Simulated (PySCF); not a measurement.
# C₂H₆F₂GeO: core binding energies at several levels of theory, part 2 of 3

PySCF 2.14.0. Atoms count from 0.

### Step 6. Core-electron binding energies: PBE, X2C

What the job is given:

```
{"job": {"kind": "xps", "xc": "PBE"}, "charge": 0, "multiplicity": 1}
O      1.209091     0.420707    -1.071031
C      1.226680     0.148093     0.314615
C      0.052565    -0.773478     0.571115
Ge    -1.457227    -0.019718    -0.385135
F     -2.909690    -0.587399     0.386124
F     -1.460571     1.685221    -0.039812
H      1.737301     1.204252    -1.252736
H      2.181071    -0.319687     0.623883
H      1.098330     1.074017     0.903354
H     -0.200490    -0.858832     1.638114
H      0.242669    -1.786243     0.182365
H     -1.680293    -0.213331    -1.882747
```

Method: delta-SCF UKS PBE, pcX-2 on the ionised atom, pcseg-1 elsewhere, spin-free X2C.

Output:

```text
ground state, core basis on atom 0 (O), 158 functions
  cycle   1  E = -2448.13421066  |g| = 1.04e+00
  cycle   2  E = -2447.43439280  |g| = 2.23e+00
  cycle   3  E = -2448.32472494  |g| = 1.80e-01
  cycle   4  E = -2448.32956719  |g| = 1.09e-01
  cycle   5  E = -2448.33227899  |g| = 2.17e-02
  cycle   6  E = -2448.33235731  |g| = 1.03e-02
  cycle   7  E = -2448.33237908  |g| = 1.80e-03
  cycle   8  E = -2448.33237987  |g| = 5.85e-04
  cycle   9  E = -2448.33238040  |g| = 3.29e-04
  E(ground) = -2448.33616875 Eh
hole in O 1s of atom 0
  cycle   1  E = -2427.74284363  |g| = 2.24e+00
  cycle   2  E = -2423.86459473  |g| = 3.23e+00
  cycle   3  E = -2427.83351072  |g| = 1.30e+00
  cycle   4  E = -2428.45531703  |g| = 5.27e-01
  cycle   5  E = -2428.52624685  |g| = 2.35e-01
  cycle   6  E = -2428.54105864  |g| = 1.18e-01
  cycle   7  E = -2428.54573593  |g| = 2.85e-02
  cycle   8  E = -2428.54602327  |g| = 9.12e-03
  cycle   9  E = -2428.54605947  |g| = 2.39e-03
  cycle  10  E = -2428.54606451  |g| = 6.39e-04
  cycle  11  E = -2428.54606589  |g| = 1.79e-04
  E(ion) = -2428.54992626 Eh   <S^2> = 0.7567   hole on atom = 1.000   binding energy = 538.411 eV
ground state, core basis on atom 1 (C), 158 functions
  cycle   1  E = -2448.30555631  |g| = 7.74e-02
  cycle   2  E = -2448.30507651  |g| = 5.87e-02
  cycle   3  E = -2448.30536309  |g| = 4.53e-02
  cycle   4  E = -2448.30574796  |g| = 7.05e-03
  cycle   5  E = -2448.30575685  |g| = 4.74e-04
  E(ground) = -2448.30952239 Eh
hole in C 1s of atom 1
  cycle   1  E = -2437.03030133  |g| = 1.52e+00
  cycle   2  E = -2432.85008761  |g| = 3.01e+00
  cycle   3  E = -2437.00696914  |g| = 1.19e+00
  cycle   4  E = -2437.50715248  |g| = 4.30e-01
  cycle   5  E = -2437.56392166  |g| = 1.99e-01
  cycle   6  E = -2437.57558924  |g| = 9.17e-02
  cycle   7  E = -2437.57850293  |g| = 1.91e-02
  cycle   8  E = -2437.57864843  |g| = 3.59e-03
  cycle   9  E = -2437.57865255  |g| = 1.51e-03
  cycle  10  E = -2437.57865214  |g| = 6.22e-04
  cycle  11  E = -2437.57865290  |g| = 2.95e-04
  E(ion) = -2437.58245747 Eh   <S^2> = 0.7617   hole on atom = 1.000   binding energy = 291.898 eV
ground state, core basis on atom 2 (C), 158 functions
  cycle   1  E = -2448.30476879  |g| = 7.31e-02
  cycle   2  E = -2448.30465411  |g| = 2.87e-02
  cycle   3  E = -2448.30453859  |g| = 3.66e-02
  cycle   4  E = -2448.30484088  |g| = 5.54e-03
  cycle   5  E = -2448.30484468  |g| = 8.89e-04
  cycle   6  E = -2448.30484602  |g| = 2.10e-04
  E(ground) = -2448.30875266 Eh
hole in C 1s of atom 2
  cycle   1  E = -2437.07333974  |g| = 1.53e+00
  cycle   2  E = -2435.88883994  |g| = 2.16e+00
  cycle   3  E = -2437.55808067  |g| = 4.58e-01
  cycle   4  E = -2437.58087218  |g| = 4.20e-01
  cycle   5  E = -2437.63952695  |g| = 7.17e-02
  cycle   6  E = -2437.64139140  |g| = 2.95e-02
  cycle   7  E = -2437.64169775  |g| = 5.80e-03
  cycle   8  E = -2437.64171306  |g| = 2.80e-03
  cycle   9  E = -2437.64171303  |g| = 1.04e-03
  cycle  10  E = -2437.64171276  |g| = 2.85e-04
  E(ion) = -2437.64557406 Eh   <S^2> = 0.7613   hole on atom = 1.000   binding energy = 290.160 eV
ground state, core basis on atom 4 (F), 158 functions
  cycle   1  E = -2448.35295478  |g| = 1.41e-01
  cycle   2  E = -2448.35163519  |g| = 1.01e-01
  cycle   3  E = -2448.35151966  |g| = 1.07e-01
  cycle   4  E = -2448.35332396  |g| = 9.79e-03
  cycle   5  E = -2448.35334602  |g| = 2.58e-03
  cycle   6  E = -2448.35334740  |g| = 6.82e-04
  cycle   7  E = -2448.35334652  |g| = 2.15e-04
  E(ground) = -2448.35757179 Eh
hole in F 1s of atom 4
  cycle   1  E = -2422.07278037  |g| = 2.62e+00
  cycle   2  E = -2420.38610437  |g| = 2.65e+00
  cycle   3  E = -2422.29284069  |g| = 1.25e+00
  cycle   4  E = -2422.95096955  |g| = 3.50e-01
  cycle   5  E = -2422.98160494  |g| = 1.73e-01
  cycle   6  E = -2422.99233414  |g| = 6.49e-02
  cycle   7  E = -2422.99429348  |g| = 1.63e-02
  cycle   8  E = -2422.99440450  |g| = 6.82e-03
  cycle   9  E = -2422.99442094  |g| = 2.52e-03
  cycle  10  E = -2422.99442451  |g| = 5.73e-04
  cycle  11  E = -2422.99442295  |g| = 1.67e-04
  E(ion) = -2422.99892033 Eh   <S^2> = 0.7542   hole on atom = 1.000   binding energy = 690.044 eV
```

Run time: 21 s. Hardware: 1 thread of Arm Neoverse V1, shared host; peak memory 0.54 GiB.

Binding energies by hole, beside the orbital energy of the ground state; the difference holds orbital relaxation and, for a density functional, its self-interaction error:

| hole | stands for | environment | ΔSCF (eV) | −ε (eV) | ⟨S²⟩ |
| --- | --- | --- | --- | --- | --- |
| O1s on O0 | O0 | alcohol oxygen | 538.41 | 511.3 | 0.757 |
| C1s on C1 | C1 | sp3 CH2 bonded to O | 291.90 | 270.9 | 0.762 |
| C1s on C2 | C2 | sp3 CH2 bonded to Ge | 290.16 | 269.7 | 0.761 |
| F1s on F4 | F4, F5 | fluorine bonded to Ge | 690.04 | 659.5 | 0.754 |

Each hole run stands for the others of its class of like atoms.

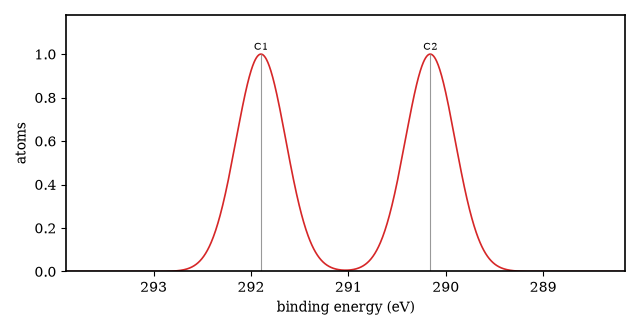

The C1s photoelectron lines, weighted by the number of atoms. Lines are broadened to a width of 0.60 eV (Gaussian).

### Step 7. Core-electron binding energies: HF, X2C

Settings changed since step 6:

```diff
@@ -1,2 +1,2 @@
-{"job": {"kind": "xps", "xc": "PBE"}, "charge": 0, "multiplicity": 1}
+{"job": {"kind": "xps", "xc": "HF"}, "charge": 0, "multiplicity": 1}
 O      1.209091     0.420707    -1.071031
```

With the program's defaults for keys left out, this is: delta-SCF UKS HF, pcX-2 on the ionised atom, pcseg-1 elsewhere, spin-free X2C.

Output:

```text
ground state, core basis on atom 0 (O), 158 functions
  cycle   1  E = -2445.40824383  |g| = 8.12e-01
  cycle   2  E = -2445.50993368  |g| = 5.15e-01
  cycle   3  E = -2445.55304183  |g| = 5.96e-02
  cycle   4  E = -2445.55428309  |g| = 1.39e-02
  cycle   5  E = -2445.55435637  |g| = 4.36e-03
  cycle   6  E = -2445.55436314  |g| = 1.55e-03
  cycle   7  E = -2445.55436430  |g| = 4.89e-04
  E(ground) = -2445.55436430 Eh
hole in O 1s of atom 0
  cycle   1  E = -2424.95239640  |g| = 2.20e+00
  cycle   2  E = -2425.47455253  |g| = 1.14e+00
  cycle   3  E = -2425.74802968  |g| = 1.05e-01
  cycle   4  E = -2425.75121168  |g| = 2.15e-02
  cycle   5  E = -2425.75159298  |g| = 1.19e-02
  cycle   6  E = -2425.75173794  |g| = 5.15e-03
  cycle   7  E = -2425.75176938  |g| = 1.85e-03
  cycle   8  E = -2425.75177283  |g| = 7.25e-04
  cycle   9  E = -2425.75177338  |g| = 2.05e-04
  E(ion) = -2425.75177338 Eh   <S^2> = 0.7693   hole on atom = 1.000   binding energy = 538.856 eV
ground state, core basis on atom 1 (C), 158 functions
  cycle   1  E = -2445.52768225  |g| = 3.84e-02
  cycle   2  E = -2445.52785795  |g| = 1.76e-02
  cycle   3  E = -2445.52791084  |g| = 3.95e-03
  cycle   4  E = -2445.52791419  |g| = 4.14e-04
  E(ground) = -2445.52791419 Eh
hole in C 1s of atom 1
  cycle   1  E = -2434.21689498  |g| = 1.49e+00
  cycle   2  E = -2434.55251872  |g| = 8.01e-01
  cycle   3  E = -2434.75620148  |g| = 1.29e-01
  cycle   4  E = -2434.76278747  |g| = 3.70e-02
  cycle   5  E = -2434.76360625  |g| = 1.86e-02
  cycle   6  E = -2434.76418015  |g| = 1.14e-02
  cycle   7  E = -2434.76456763  |g| = 4.23e-03
  cycle   8  E = -2434.76461816  |g| = 1.60e-03
  cycle   9  E = -2434.76462278  |g| = 9.17e-04
  cycle  10  E = -2434.76462429  |g| = 4.82e-04
  E(ion) = -2434.76462429 Eh   <S^2> = 0.7966   hole on atom = 1.000   binding energy = 292.884 eV
ground state, core basis on atom 2 (C), 158 functions
  cycle   1  E = -2445.52829449  |g| = 2.97e-02
  cycle   2  E = -2445.52842164  |g| = 5.68e-03
  cycle   3  E = -2445.52842961  |g| = 2.44e-03
  cycle   4  E = -2445.52843108  |g| = 5.18e-04
  cycle   5  E = -2445.52843120  |g| = 2.14e-04
  E(ground) = -2445.52843120 Eh
hole in C 1s of atom 2
  cycle   1  E = -2434.27040231  |g| = 1.50e+00
  cycle   2  E = -2434.61299814  |g| = 8.09e-01
  cycle   3  E = -2434.82916970  |g| = 1.09e-01
  cycle   4  E = -2434.83419075  |g| = 2.71e-02
  cycle   5  E = -2434.83473208  |g| = 1.64e-02
  cycle   6  E = -2434.83516081  |g| = 8.78e-03
  cycle   7  E = -2434.83536268  |g| = 2.73e-03
  cycle   8  E = -2434.83537867  |g| = 1.05e-03
  cycle   9  E = -2434.83538018  |g| = 4.03e-04
  E(ion) = -2434.83538018 Eh   <S^2> = 0.7877   hole on atom = 1.000   binding energy = 290.973 eV
ground state, core basis on atom 4 (F), 158 functions
  cycle   1  E = -2445.57766692  |g| = 4.41e-02
  cycle   2  E = -2445.57783651  |g| = 1.23e-02
  cycle   3  E = -2445.57786098  |g| = 5.47e-03
  cycle   4  E = -2445.57786595  |g| = 7.29e-04
  cycle   5  E = -2445.57786612  |g| = 2.80e-04
  E(ground) = -2445.57786612 Eh
hole in F 1s of atom 4
  cycle   1  E = -2419.30200327  |g| = 2.56e+00
  cycle   2  E = -2419.97812313  |g| = 1.18e+00
  cycle   3  E = -2420.20201459  |g| = 7.73e-02
  cycle   4  E = -2420.20358587  |g| = 1.96e-02
  cycle   5  E = -2420.20378606  |g| = 1.07e-02
  cycle   6  E = -2420.20384911  |g| = 3.39e-03
  cycle   7  E = -2420.20385670  |g| = 8.34e-04
  cycle   8  E = -2420.20385726  |g| = 3.50e-04
  E(ion) = -2420.20385726 Eh   <S^2> = 0.7611   hole on atom = 1.000   binding energy = 690.462 eV
```

Wall time 29 s (1 thread of Arm Neoverse V1, shared host); peak memory 0.62 GiB.

The holes in one table. −ε is the ground-state orbital energy:

| hole | stands for | environment | ΔSCF (eV) | −ε (eV) | ⟨S²⟩ |
| --- | --- | --- | --- | --- | --- |
| O1s on O0 | O0 | alcohol oxygen | 538.86 | 560.6 | 0.769 |
| C1s on C1 | C1 | sp3 CH2 bonded to O | 292.88 | 307.8 | 0.797 |
| C1s on C2 | C2 | sp3 CH2 bonded to Ge | 290.97 | 306.3 | 0.788 |
| F1s on F4 | F4, F5 | fluorine bonded to Ge | 690.46 | 715.0 | 0.761 |

Each hole run stands for the others of its class of like atoms.

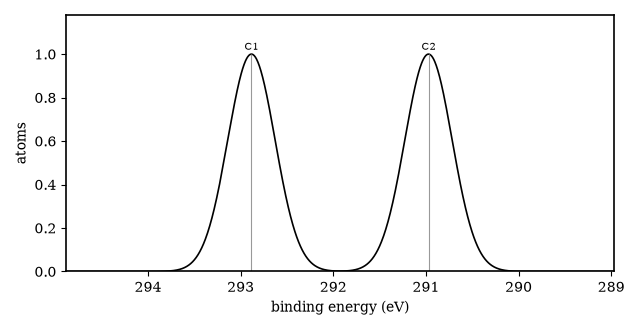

The C1s photoelectron lines, weighted by the number of atoms. Lines are broadened to a width of 0.60 eV (Gaussian).

### Step 8. X-ray photoelectron lines: SCAN, X2C

Settings changed since step 7:

```diff
@@ -1,2 +1,2 @@
-{"job": {"kind": "xps", "xc": "HF"}, "charge": 0, "multiplicity": 1}
+{"job": {"kind": "xps", "basis": "pcX-1"}, "charge": 0, "multiplicity": 1}
 O      1.209091     0.420707    -1.071031
```

Level: delta-SCF UKS SCAN, pcX-1 on the ionised atom, pcseg-1 elsewhere, spin-free X2C.

Output:

```text
ground state, core basis on atom 0 (O), 137 functions
  cycle   1  E = -2448.65042392  |g| = 1.00e+00
  cycle   2  E = -2448.22907230  |g| = 1.86e+00
  cycle   3  E = -2448.82022361  |g| = 1.73e-01
  cycle   4  E = -2448.82537699  |g| = 7.86e-02
  cycle   5  E = -2448.82666626  |g| = 1.45e-02
  cycle   6  E = -2448.82669151  |g| = 8.81e-03
  cycle   7  E = -2448.82670563  |g| = 1.54e-03
  cycle   8  E = -2448.82670659  |g| = 7.14e-04
  cycle   9  E = -2448.82670621  |g| = 2.48e-04
  E(ground) = -2448.95351414 Eh
hole in O 1s of atom 0
  cycle   1  E = -2428.20996598  |g| = 2.21e+00
  cycle   2  E = -2426.95158459  |g| = 2.44e+00
  cycle   3  E = -2428.72505631  |g| = 8.49e-01
  cycle   4  E = -2428.90996611  |g| = 5.32e-01
  cycle   5  E = -2428.99440511  |g| = 1.30e-01
  cycle   6  E = -2428.99962492  |g| = 5.47e-02
  cycle   7  E = -2429.00070840  |g| = 1.79e-02
  cycle   8  E = -2429.00080263  |g| = 8.20e-03
  cycle   9  E = -2429.00082851  |g| = 2.35e-03
  cycle  10  E = -2429.00083133  |g| = 9.08e-04
  cycle  11  E = -2429.00083103  |g| = 3.14e-04
  E(ion) = -2429.12976172 Eh   <S^2> = 0.7615   hole on atom = 1.000   binding energy = 539.432 eV
ground state, core basis on atom 1 (C), 137 functions
  cycle   1  E = -2448.82599729  |g| = 3.31e-02
  cycle   2  E = -2448.82583238  |g| = 4.06e-02
  cycle   3  E = -2448.82619864  |g| = 4.19e-03
  cycle   4  E = -2448.82620130  |g| = 3.33e-03
  cycle   5  E = -2448.82620637  |g| = 5.33e-04
  cycle   6  E = -2448.82620579  |g| = 1.43e-04
  E(ground) = -2448.95471103 Eh
hole in C 1s of atom 1
  cycle   1  E = -2437.51297267  |g| = 1.50e+00
  cycle   2  E = -2435.42558857  |g| = 2.44e+00
  cycle   3  E = -2437.82361714  |g| = 7.86e-01
  cycle   4  E = -2437.99911896  |g| = 4.34e-01
  cycle   5  E = -2438.05994705  |g| = 1.03e-01
  cycle   6  E = -2438.06331453  |g| = 4.43e-02
  cycle   7  E = -2438.06394439  |g| = 1.50e-02
  cycle   8  E = -2438.06404500  |g| = 5.20e-03
  cycle   9  E = -2438.06406484  |g| = 3.44e-03
  cycle  10  E = -2438.06407145  |g| = 1.89e-03
  cycle  11  E = -2438.06407392  |g| = 5.39e-04
  cycle  12  E = -2438.06407432  |g| = 1.38e-04
  E(ion) = -2438.19215223 Eh   <S^2> = 0.7722   hole on atom = 1.000   binding energy = 292.864 eV
ground state, core basis on atom 2 (C), 137 functions
  cycle   1  E = -2448.82573901  |g| = 4.69e-02
  cycle   2  E = -2448.82534494  |g| = 6.02e-02
  cycle   3  E = -2448.82621942  |g| = 4.75e-03
  cycle   4  E = -2448.82622155  |g| = 4.61e-03
  cycle   5  E = -2448.82622632  |g| = 7.54e-04
  cycle   6  E = -2448.82622491  |g| = 2.63e-04
  E(ground) = -2448.95551430 Eh
hole in C 1s of atom 2
  cycle   1  E = -2437.55843666  |g| = 1.51e+00
  cycle   2  E = -2436.76614608  |g| = 1.88e+00
  cycle   3  E = -2438.05888861  |g| = 4.29e-01
  cycle   4  E = -2438.09514870  |g| = 3.25e-01
  cycle   5  E = -2438.12913478  |g| = 6.03e-02
  cycle   6  E = -2438.13036986  |g| = 2.16e-02
  cycle   7  E = -2438.13053514  |g| = 5.53e-03
  cycle   8  E = -2438.13055581  |g| = 2.32e-03
  cycle   9  E = -2438.13055469  |g| = 1.81e-03
  cycle  10  E = -2438.13055754  |g| = 6.61e-04
  cycle  11  E = -2438.13055988  |g| = 2.25e-04
  E(ion) = -2438.25932532 Eh   <S^2> = 0.7690   hole on atom = 1.000   binding energy = 291.058 eV
ground state, core basis on atom 4 (F), 137 functions
  cycle   1  E = -2448.82378812  |g| = 5.31e-02
  cycle   2  E = -2448.82334868  |g| = 6.02e-02
  cycle   3  E = -2448.82409283  |g| = 1.43e-02
  cycle   4  E = -2448.82411838  |g| = 8.01e-03
  cycle   5  E = -2448.82413183  |g| = 6.77e-04
  cycle   6  E = -2448.82413111  |g| = 2.86e-04
  E(ground) = -2448.95620787 Eh
hole in F 1s of atom 4
  cycle   1  E = -2422.51942583  |g| = 2.58e+00
  cycle   2  E = -2422.48169099  |g| = 2.09e+00
  cycle   3  E = -2423.36168934  |g| = 3.70e-01
  cycle   4  E = -2423.35077480  |g| = 3.96e-01
  cycle   5  E = -2423.40609000  |g| = 5.75e-02
  cycle   6  E = -2423.40712908  |g| = 2.65e-02
  cycle   7  E = -2423.40749353  |g| = 3.74e-03
  cycle   8  E = -2423.40749739  |g| = 1.56e-03
  cycle   9  E = -2423.40749887  |g| = 6.79e-04
  cycle  10  E = -2423.40749902  |g| = 2.54e-04
  E(ion) = -2423.54735388 Eh   <S^2> = 0.7563   hole on atom = 1.000   binding energy = 691.410 eV
```

It took 28 s on 1 thread of Arm Neoverse V1, shared host; peak memory 0.43 GiB.

The holes in one table. −ε is the ground-state orbital energy:

| hole | stands for | environment | ΔSCF (eV) | −ε (eV) | ⟨S²⟩ |
| --- | --- | --- | --- | --- | --- |
| O1s on O0 | O0 | alcohol oxygen | 539.43 | 517.0 | 0.762 |
| C1s on C1 | C1 | sp3 CH2 bonded to O | 292.86 | 275.5 | 0.772 |
| C1s on C2 | C2 | sp3 CH2 bonded to Ge | 291.06 | 274.2 | 0.769 |
| F1s on F4 | F4, F5 | fluorine bonded to Ge | 691.41 | 665.2 | 0.756 |

Each hole run stands for the others of its class of like atoms.

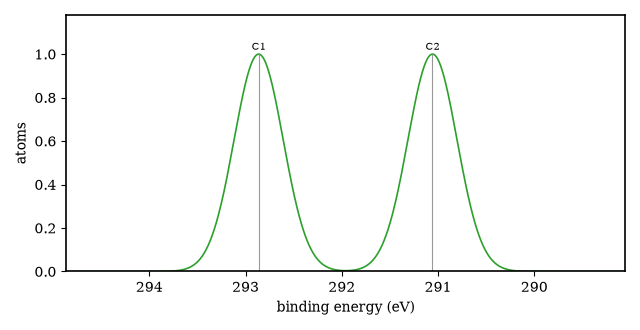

The C1s photoelectron lines, weighted by the number of atoms. Lines are broadened to a width of 0.60 eV (Gaussian).

### Step 9. Core holes by ΔSCF: SCAN, X2C

Settings changed since step 8:

```diff
@@ -1,2 +1,2 @@
-{"job": {"kind": "xps", "basis": "pcX-1"}, "charge": 0, "multiplicity": 1}
+{"job": {"kind": "xps", "basis": "def2-TZVP"}, "charge": 0, "multiplicity": 1}
 O      1.209091     0.420707    -1.071031
```

Method: delta-SCF UKS SCAN, def2-TZVP on the ionised atom, pcseg-1 elsewhere, spin-free X2C.

Output:

```text
ground state, core basis on atom 0 (O), 144 functions
  cycle   1  E = -2448.68998395  |g| = 1.01e+00
  cycle   2  E = -2448.23068270  |g| = 1.91e+00
  cycle   3  E = -2448.86585114  |g| = 1.58e-01
  cycle   4  E = -2448.87004243  |g| = 7.91e-02
  cycle   5  E = -2448.87146100  |g| = 1.66e-02
  cycle   6  E = -2448.87150058  |g| = 8.21e-03
  cycle   7  E = -2448.87151650  |g| = 1.39e-03
  cycle   8  E = -2448.87151392  |g| = 5.61e-04
  cycle   9  E = -2448.87151401  |g| = 2.41e-04
  E(ground) = -2448.99902701 Eh
hole in O 1s of atom 0
  cycle   1  E = -2428.24464061  |g| = 2.13e+00
  cycle   2  E = -2426.85315031  |g| = 2.31e+00
  cycle   3  E = -2428.68925130  |g| = 9.23e-01
  cycle   4  E = -2428.94492658  |g| = 4.95e-01
  cycle   5  E = -2429.01647198  |g| = 1.44e-01
  cycle   6  E = -2429.02274621  |g| = 6.03e-02
  cycle   7  E = -2429.02402923  |g| = 1.84e-02
  cycle   8  E = -2429.02412995  |g| = 7.88e-03
  cycle   9  E = -2429.02415846  |g| = 2.36e-03
  cycle  10  E = -2429.02416035  |g| = 9.50e-04
  cycle  11  E = -2429.02416137  |g| = 3.10e-04
  E(ion) = -2429.15327785 Eh   <S^2> = 0.7613   hole on atom = 1.000   binding energy = 540.030 eV
ground state, core basis on atom 1 (C), 144 functions
  cycle   1  E = -2448.84838139  |g| = 3.67e-02
  cycle   2  E = -2448.84792287  |g| = 6.17e-02
  cycle   3  E = -2448.84861291  |g| = 3.69e-03
  cycle   4  E = -2448.84861860  |g| = 1.35e-03
  cycle   5  E = -2448.84861769  |g| = 4.97e-04
  E(ground) = -2448.97755457 Eh
hole in C 1s of atom 1
  cycle   1  E = -2437.53547172  |g| = 1.47e+00
  cycle   2  E = -2435.36369539  |g| = 2.37e+00
  cycle   3  E = -2437.81071126  |g| = 8.15e-01
  cycle   4  E = -2438.00865157  |g| = 4.26e-01
  cycle   5  E = -2438.06920760  |g| = 1.02e-01
  cycle   6  E = -2438.07278583  |g| = 4.05e-02
  cycle   7  E = -2438.07328469  |g| = 1.71e-02
  cycle   8  E = -2438.07340896  |g| = 4.83e-03
  cycle   9  E = -2438.07343153  |g| = 2.32e-03
  cycle  10  E = -2438.07343859  |g| = 1.29e-03
  cycle  11  E = -2438.07343863  |g| = 8.50e-04
  cycle  12  E = -2438.07343808  |g| = 1.76e-04
  E(ion) = -2438.20155632 Eh   <S^2> = 0.7712   hole on atom = 1.000   binding energy = 293.230 eV
ground state, core basis on atom 2 (C), 144 functions
  cycle   1  E = -2448.84745577  |g| = 2.12e-02
  cycle   2  E = -2448.84742665  |g| = 2.39e-02
  cycle   3  E = -2448.84755364  |g| = 4.65e-03
  cycle   4  E = -2448.84755773  |g| = 1.91e-03
  cycle   5  E = -2448.84755782  |g| = 5.81e-04
  cycle   6  E = -2448.84755833  |g| = 2.19e-04
  E(ground) = -2448.97729447 Eh
hole in C 1s of atom 2
  cycle   1  E = -2437.57846074  |g| = 1.47e+00
  cycle   2  E = -2436.82721405  |g| = 1.74e+00
  cycle   3  E = -2438.04301238  |g| = 4.73e-01
  cycle   4  E = -2438.10306254  |g| = 3.15e-01
  cycle   5  E = -2438.13522206  |g| = 5.60e-02
  cycle   6  E = -2438.13631325  |g| = 2.26e-02
  cycle   7  E = -2438.13649652  |g| = 5.24e-03
  cycle   8  E = -2438.13651093  |g| = 2.18e-03
  cycle   9  E = -2438.13651491  |g| = 1.90e-03
  cycle  10  E = -2438.13651559  |g| = 6.34e-04
  cycle  11  E = -2438.13651530  |g| = 2.60e-04
  E(ion) = -2438.26536493 Eh   <S^2> = 0.7678   hole on atom = 1.000   binding energy = 291.486 eV
ground state, core basis on atom 4 (F), 144 functions
  cycle   1  E = -2448.88267840  |g| = 6.89e-02
  cycle   2  E = -2448.88122020  |g| = 1.17e-01
  cycle   3  E = -2448.88314398  |g| = 1.65e-02
  cycle   4  E = -2448.88318013  |g| = 4.24e-03
  cycle   5  E = -2448.88318301  |g| = 1.49e-03
  cycle   6  E = -2448.88318396  |g| = 3.09e-04
  E(ground) = -2449.01510369 Eh
hole in F 1s of atom 4
  cycle   1  E = -2422.56704733  |g| = 2.46e+00
  cycle   2  E = -2422.56684978  |g| = 1.85e+00
  cycle   3  E = -2423.38583930  |g| = 4.10e-01
  cycle   4  E = -2423.39117746  |g| = 3.85e-01
  cycle   5  E = -2423.44292634  |g| = 6.23e-02
  cycle   6  E = -2423.44409086  |g| = 2.90e-02
  cycle   7  E = -2423.44451392  |g| = 3.37e-03
  cycle   8  E = -2423.44452349  |g| = 1.62e-03
  cycle   9  E = -2423.44452205  |g| = 6.78e-04
  cycle  10  E = -2423.44452257  |g| = 2.39e-04
  E(ion) = -2423.58503140 Eh   <S^2> = 0.7561   hole on atom = 1.000   binding energy = 691.988 eV
```

Run time: 31 s. Hardware: 1 thread of Arm Neoverse V1, shared host; peak memory 0.46 GiB.

The holes in one table. −ε is the ground-state orbital energy:

| hole | stands for | environment | ΔSCF (eV) | −ε (eV) | ⟨S²⟩ |
| --- | --- | --- | --- | --- | --- |
| O1s on O0 | O0 | alcohol oxygen | 540.03 | 517.3 | 0.761 |
| C1s on C1 | C1 | sp3 CH2 bonded to O | 293.23 | 275.5 | 0.771 |
| C1s on C2 | C2 | sp3 CH2 bonded to Ge | 291.49 | 274.3 | 0.768 |
| F1s on F4 | F4, F5 | fluorine bonded to Ge | 691.99 | 665.7 | 0.756 |

Each hole run stands for the others of its class of like atoms.

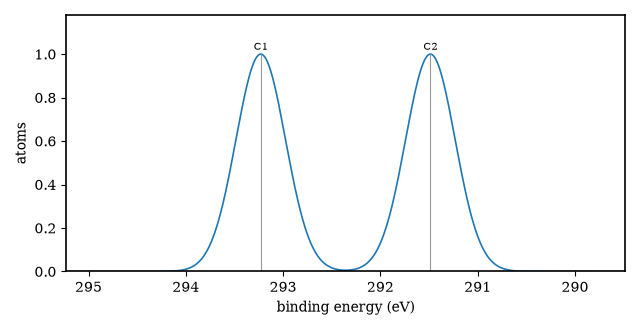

The C1s photoelectron lines, weighted by the number of atoms. Lines are broadened to a width of 0.60 eV (Gaussian).

[end of part 2 of 3]
